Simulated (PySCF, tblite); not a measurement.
# C5H8N2P+: geometry, infrared bands and NMR shifts

What infrared bands and NMR shifts should C5H8N2P+ (`N[PH2+]c1ccncc1`) show?

Programs: tblite 0.8.0 and PySCF 2.14.0, with density-fitted response routines of our own. Each step states its level of theory. These are calculated values for one molecule in the gas phase, unless marked as measured. Atoms count from 0, in the outputs and in this text.

## (1) Starting geometry

16 atoms, charge 1, multiplicity 1; geometry from: force field or distance geometry start.

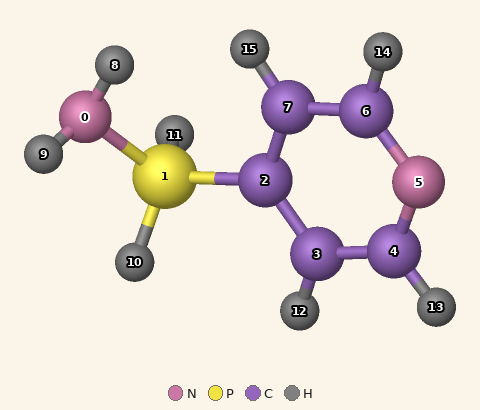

The starting geometry (nitrogen pink, phosphorus yellow, carbon purple, hydrogen grey), atoms numbered.

## (2) Optimising the geometry with GFN2-xTB

Job settings and geometry (Å):

```
{"job": {"kind": "relax", "xc": "GFN2-xTB", "basis": "xTB"}, "charge": 1, "multiplicity": 1}
N      2.740800     0.518100    -0.018800
P      1.633000    -0.808100     0.273100
C     -0.066400    -0.298600     0.084200
C     -1.012400    -1.153800    -0.453100
C     -2.300400    -0.684600    -0.556600
N     -2.661200     0.558800    -0.199000
C     -1.716000     1.382300     0.309100
C     -0.396300     0.990500     0.473400
H      2.322300     1.407800     0.328500
H      3.125200     0.535000    -0.955300
H      1.883500    -1.785700    -0.695200
H      1.900900    -1.253100     1.583700
H     -0.754500    -2.175000    -0.741500
H     -3.066800    -1.315700    -0.970200
H     -1.949100     2.413400     0.633200
H      0.309800     1.677800     0.893200
```

On the command line:

```sh
$ OMP_NUM_THREADS=1 python probes_run.py task.json out
```

This one command runs all jobs of the session in turn.

Output:

```text
step      E/eV     max force
  0    -617.17752    2.809
  1    -617.39817    0.932
  2    -617.46208    0.751
  3    -617.49347    0.588
  4    -617.51868    0.396
  5    -617.52947    0.322
  6    -617.54092    0.294
  7    -617.55001    0.320
  8    -617.55780    0.223
  9    -617.56254    0.141
 10    -617.56522    0.116
 11    -617.56710    0.109
 12    -617.56919    0.110
 13    -617.57184    0.157
 14    -617.57485    0.163
 15    -617.57725    0.118
 16    -617.57873    0.092
 17    -617.57990    0.095
 18    -617.58156    0.126
 19    -617.58406    0.165
 20    -617.58700    0.159
 21    -617.58944    0.134
 22    -617.59134    0.130
 23    -617.59317    0.118
 24    -617.59539    0.150
 25    -617.59814    0.170
 26    -617.60099    0.147
 27    -617.60328    0.140
 28    -617.60493    0.129
 29    -617.60614    0.168
 30    -617.60799    0.151
 31    -617.61153    0.143
 32    -617.61543    0.154
 33    -617.61924    0.154
 34    -617.62242    0.168
 35    -617.62535    0.185
 36    -617.62796    0.168
 37    -617.62978    0.113
 38    -617.63110    0.053
 39    -617.63140    0.057
 40    -617.63215    0.060
 41    -617.63257    0.044
 42    -617.63293    0.048
 43    -617.63322    0.045
 44    -617.63362    0.049
 45    -617.63410    0.054
 46    -617.63457    0.054
 47    -617.63500    0.050
 48    -617.63543    0.061
 49    -617.63593    0.071
 50    -617.63651    0.066
 51    -617.63732    0.059
 52    -617.63780    0.065
 53    -617.63872    0.060
 54    -617.63948    0.058
 55    -617.64001    0.050
 56    -617.64033    0.067
 57    -617.64069    0.041
 58    -617.64111    0.056
 59    -617.64151    0.066
 60    -617.64176    0.059
 61    -617.64201    0.039
 62    -617.64213    0.021
 63    -617.64218    0.014
 64    -617.64221    0.019
 65    -617.64225    0.016
 66    -617.64229    0.018
 67    -617.64231    0.013
 68    -617.64233    0.008
```

Step by step: (not every step is listed)

```csv
step,energy from step 0 (eV),largest force (eV/Å)
0,0.0000,2.8086
1,-0.2207,0.9324
2,-0.2846,0.7511
3,-0.3160,0.5880
4,-0.3412,0.3961
5,-0.3519,0.3217
6,-0.3634,0.2943
7,-0.3725,0.3196
8,-0.3803,0.2225
13,-0.3943,0.1572
18,-0.4040,0.1257
23,-0.4157,0.1181
28,-0.4274,0.1294
33,-0.4417,0.1540
38,-0.4536,0.0531
43,-0.4557,0.0455
48,-0.4579,0.0614
53,-0.4612,0.0604
58,-0.4636,0.0561
63,-0.4647,0.0142
64,-0.4647,0.0188
65,-0.4647,0.0159
66,-0.4648,0.0180
67,-0.4648,0.0130
68,-0.4648,0.0081
```

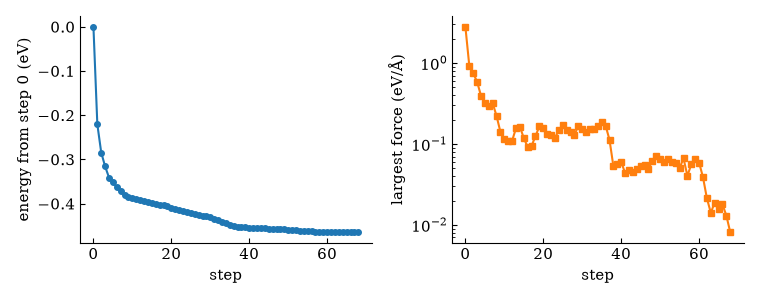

Energy and largest force along the relaxation.

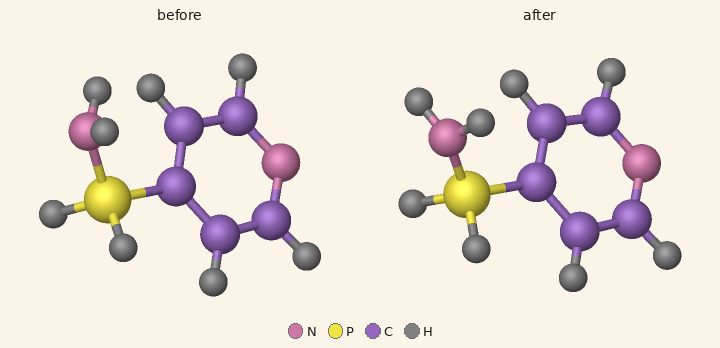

The geometry before (left) and after (right).

Close pairs (by a distance rule), those that changed most:

```csv
bond,before (Å),after (Å),change (Å)
N0–P1,1.752,1.634,-0.118
P1–H11,1.410,1.374,-0.036
N5–C6,1.353,1.318,-0.035
N0–H8,1.043,1.014,-0.029
C4–N5,1.343,1.317,-0.026
C6–H14,1.106,1.081,-0.025
P1–C2,1.784,1.808,+0.024
P1–H10,1.399,1.378,-0.021
```

The final coordinates are the input of the step that follows.

## (3) Vibrational analysis with GFN2-xTB

Job settings and geometry (Å):

```
{"job": {"kind": "ir", "xc": "GFN2-xTB", "basis": "xTB"}, "charge": 1, "multiplicity": 1}
N      2.806313     0.357884    -0.139644
P      1.655116    -0.729482     0.265245
C     -0.073565    -0.235044     0.072562
C     -1.004639    -1.121252    -0.463946
C     -2.319767    -0.680869    -0.575682
N     -2.707901     0.521136    -0.201262
C     -1.826444     1.359202     0.306662
C     -0.484098     1.036191     0.470834
H      3.132897     1.024283     0.550918
H      2.798394     0.750234    -1.075622
H      1.872653    -1.851691    -0.503991
H      1.947944    -1.066229     1.564748
H     -0.719207    -2.112179    -0.783963
H     -3.088892    -1.321216    -0.984423
H     -2.206836     2.329291     0.594468
H      0.210435     1.748683     0.891687
```

Output:

```text
mode    cm-1     km/mol
  1     -10.9      0.65
  2     105.2      4.36
  3     143.3     28.06
  4     167.7      3.05
  5     282.2     13.86
  6     305.6      0.00
  7     372.5      1.75
  8     445.6     23.03
  9     489.6    347.71
 10     571.3     17.95
 11     621.9      0.80
 12     688.4      4.80
 13     694.4      1.96
 14     746.1     19.96
 15     784.1      2.54
 16     865.8      0.31
 17     897.9     25.64
 18     910.9      0.17
 19     923.4     61.70
 20     927.8      0.88
 21     957.4     86.03
 22     983.7     34.76
 23    1006.9     59.99
 24    1084.0     12.89
 25    1102.2      1.09
 26    1109.8     42.49
 27    1191.5      5.87
 28    1240.4      4.42
 29    1257.6     20.00
 30    1359.7     20.83
 31    1403.6    109.75
 32    1422.2      8.86
 33    1531.6     35.23
 34    1552.6      5.93
 35    2408.6     41.01
 36    2456.5     43.74
 37    3070.8      2.44
 38    3076.9      1.54
 39    3082.3      0.76
 40    3084.4      2.74
 41    3360.0    107.37
 42    3389.0     72.35
```

The strongest bands and the atoms that carry them (share of the mass-weighted mode):

```csv
cm⁻¹,km/mol,atoms
490,347.7,"H9 51 %, N0 20 %, H8 19 %"
923,61.7,"H11 38 %, H9 20 %, N0 14 %, H8 14 %"
957,86.0,"N0 39 %, P1 24 %"
1007,60.0,"C3 19 %, C7 17 %, H10 16 %, H11 14 %"
1404,109.8,"H9 45 %, H8 44 %, N0 11 %"
2456,43.7,"H11 82 %, H10 14 %"
3360,107.4,"H9 66 %, H8 30 %"
3389,72.3,"H8 64 %, H9 28 %"
```

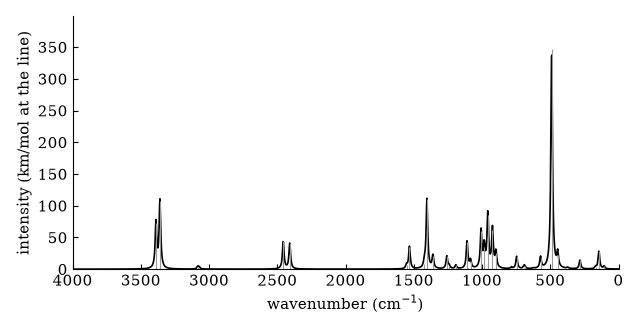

The infrared spectrum from these modes, unscaled. Lines are broadened to a width of 14 cm⁻¹ (Lorentzian).

## (4) Chemical shifts: PBE0/pcSseg-1

Same as in step 3 but for these lines:

```diff
@@ -1,2 +1,2 @@
-{"job": {"kind": "ir", "xc": "GFN2-xTB", "basis": "xTB"}, "charge": 1, "multiplicity": 1}
+{"job": {"kind": "nmr", "xc": "PBE0", "basis": "pcSseg-1"}, "charge": 1, "multiplicity": 1}
 N      2.806313     0.357884    -0.139644
```

With the program's defaults for keys left out, this is: GIAO PBE0/pcSseg-1 NMR shielding, non-relativistic, gas phase.

Output:

```text
coarse grid: 14144 points
cycle   1  E = -645.2938096240  dE =  1.780e+00  |g| = 4.710e-01  |ddm| = 3.880e+00
cycle   2  E = -645.2505594341  dE =  4.325e-02  |g| = 6.486e-01  |ddm| = 1.457e+00
cycle   3  E = -645.3500562548  dE = -9.950e-02  |g| = 1.319e-01  |ddm| = 8.744e-01
cycle   4  E = -645.3535621716  dE = -3.506e-03  |g| = 5.311e-02  |ddm| = 1.510e-01
cycle   5  E = -645.3542565818  dE = -6.944e-04  |g| = 1.066e-02  |ddm| = 6.604e-02
cycle   6  E = -645.3542816403  dE = -2.506e-05  |g| = 3.998e-03  |ddm| = 1.406e-02
cycle   7  E = -645.3542850732  dE = -3.433e-06  |g| = 7.058e-04  |ddm| = 3.880e-03
final grid: 132928 points
cycle   8  E = -645.3966662075  dE = -3.276e-05  |g| = 8.225e-03  |ddm| = 3.757e-02
cycle   9  E = -645.3966599151  dE =  6.292e-06  |g| = 9.975e-03  |ddm| = 1.795e-02
cycle  10  E = -645.3966826623  dE = -2.275e-05  |g| = 1.182e-03  |ddm| = 9.750e-03
cycle  11  E = -645.3966829625  dE = -3.002e-07  |g| = 4.254e-04  |ddm| = 1.513e-03
cycle  12  E = -645.3966830026  dE = -4.010e-08  |g| = 1.136e-04  |ddm| = 4.613e-04
cycle  13  E = -645.3966830054  dE = -2.825e-09  |g| = 3.769e-05  |ddm| = 1.227e-04
cycle  14  E = -645.3966830058  dE = -3.849e-10  |g| = 6.195e-06  |ddm| = 5.026e-05
converged SCF energy = -645.3966830058

GIAO shielding tensors (ppm)
atom      isotropic    diamagn.    paramagn.     s11        s22        s33       span
  0 N      250.563     320.318     -69.755    228.413    242.812    280.464     52.051
  1 P      342.452     968.172    -625.720    240.635    371.777    414.944    174.309
  2 C       58.117     273.428    -215.311    -37.613     50.381    161.582    199.194
  3 C       59.702     256.082    -196.379    -49.212     47.140    181.179    230.392
  4 C       26.275     250.122    -223.846    -82.999      9.324    152.502    235.502
  5 N     -136.382     328.798    -465.180   -529.262   -195.141    315.256    844.519
  6 C       26.270     250.301    -224.032    -84.509     10.576    152.742    237.251
  7 C       60.023     257.215    -197.192    -51.384     44.444    187.009    238.393
  8 H       28.234      28.757      -0.523     21.301     23.325     40.075     18.774
  9 H       29.029      30.280      -1.251     21.682     25.134     40.270     18.588
 10 H       24.434      27.968      -3.534     18.831     23.774     30.696     11.864
 11 H       24.187      27.596      -3.409     20.344     22.682     29.536      9.193
 12 H       24.210      32.549      -8.338     20.910     22.358     29.363      8.453
 13 H       21.843      27.742      -5.898     17.925     21.099     26.507      8.582
 14 H       21.761      28.496      -6.736     17.776     20.880     26.627      8.851
 15 H       24.093      34.174     -10.081     20.474     22.169     29.635      9.161
```

Wall time 22 s (1 thread of Arm Neoverse V2, shared host); peak memory 0.82 GiB.

The references, computed at this level on geometries of the same kind, shield at (ppm): ¹H TMS 31.72, ¹³C TMS 186.9, ¹⁵N NH3 267.7, ³¹P H3PO4 318.4. Their shielding less the atom's gives the shift. The references are single molecules in the gas phase, so shifts against H2O, NH3 or PH3 are not on the usual liquid scales. Atoms listed in one row are averaged.

```csv
atoms,environment,σ (ppm),δ (ppm)
"C4, C6",aromatic CH next to a ring nitrogen,26.3,160.7
C2,substituted aromatic carbon,58.1,128.8
"C3, C7",aromatic CH,59.9,127.1
"H13, H14",hydrogen on an aromatic CH next to a ring nitrogen,21.80,9.91
"H12, H15",hydrogen on an aromatic CH,24.15,7.57
"H10, H11","hydrogen on a phosphorus bonded to C, N",24.31,7.41
"H8, H9",hydrogen on a nitrogen bonded to P,28.63,3.09
N5,pyridine-type ring nitrogen,-136.4,404.1
N0,"nitrogen bonded to P, 2 H",250.6,17.2
P1,"phosphorus bonded to C, N, 2 H",342.5,-24.1
```

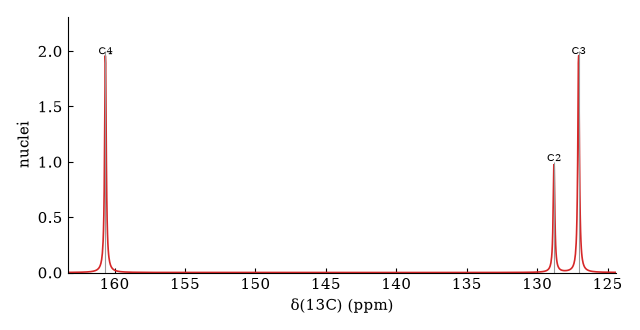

¹³C lines at the computed shifts, without couplings. Lines are broadened to a width of 0.13 ppm (Lorentzian).

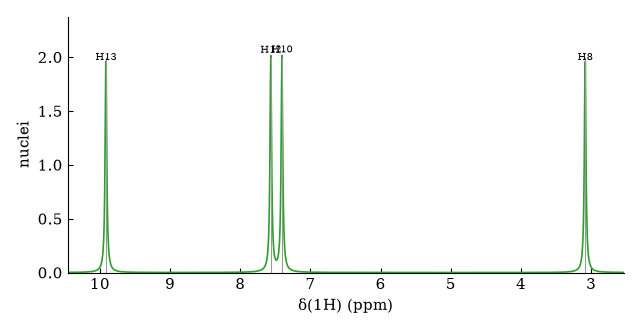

¹H lines at the computed shifts, without couplings. Lines are broadened to a width of 0.03 ppm (Lorentzian).

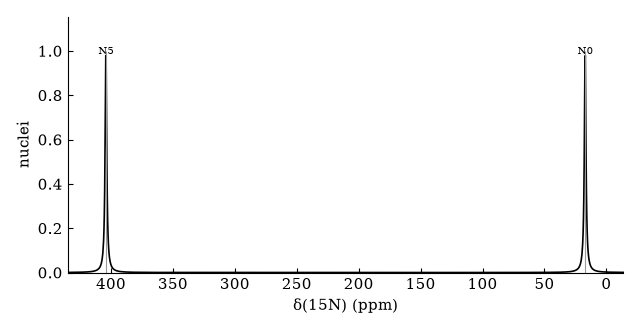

¹⁵N lines at the computed shifts, without couplings. Lines are broadened to a width of 2 ppm (Lorentzian).

Charges from the same density, by scheme (e):

```csv
atoms,Mulliken,IAO,Hirshfeld,ESP fit
N0,-0.53,-0.77,-0.20,-0.88
P1,0.79,1.11,0.52,0.67
C2,-0.44,-0.26,-0.05,0.29
"C3, C7",-0.10,-0.16,-0.03,-0.65
"C4, C6",0.21,0.02,0.06,0.65
N5,-0.37,-0.22,-0.11,-0.69
```

IAO charges:

N0 -0.77; P1 1.11; C2 -0.26; C3 -0.16; C4 0.02; N5 -0.22; C6 0.02; C7 -0.17; H8 0.32; H9 0.32; H10 0.03; H11 0.04; H12 0.17; H13 0.19; H14 0.19; H15 0.17

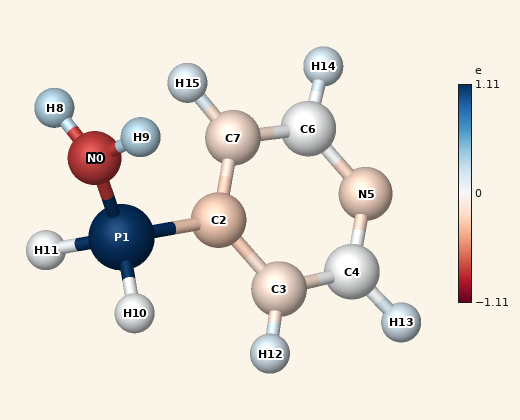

IAO charges, as colours on the atoms.

Mayer bond orders: N0–P1 1.20, P1–C2 0.94, C2–C3 1.36, C3–C4 1.39, C4–N5 1.48, N5–C6 1.47, C6–C7 1.41, C7–C2 1.35.

Ring of atoms C2, C3, C4, N5, C6, C7: NICS(0) -7.2, NICS(1) -11.3, NICS(1)zz -28.3 ppm.

## (5) Results

```
                                 quantity                       value
strongest single infrared mode (GFN2-xTB)        490 cm⁻¹, 348 km/mol
             zero-point energy (GFN2-xTB)               74.4 kcal/mol
   ¹³C shifts against TMS (PBE0/pcSseg-1)     160.7, 128.8, 127.1 ppm
    ¹H shifts against TMS (PBE0/pcSseg-1)  9.91, 7.57, 7.41, 3.09 ppm
   ¹⁵N shifts against NH3 (PBE0/pcSseg-1)             404.1, 17.2 ppm
 ³¹P shifts against H3PO4 (PBE0/pcSseg-1)                   -24.1 ppm
```

In words: The optimisation took 68 steps and gained 0.465 eV; among the bonded pairs, N0–P1 changed most, from 1.752 to 1.634 Å. The lowest mode is slightly imaginary (11i cm⁻¹), a soft motion within the noise of the Hessian, so the minimum is not strictly shown. The strongest single mode, at 490 cm⁻¹, moves mainly H9. Unscaled tight-binding wavenumbers are off by several per cent, some by more. Its intensities can rank the bands wrongly. At PBE0/pcSseg-1: The widest tensor belongs to N5: span 845 ppm, with a paramagnetic part of -465 ppm. NICS(1)zz of -28 ppm above the planar ring from C2 marks a diatropic (aromatic) ring current.
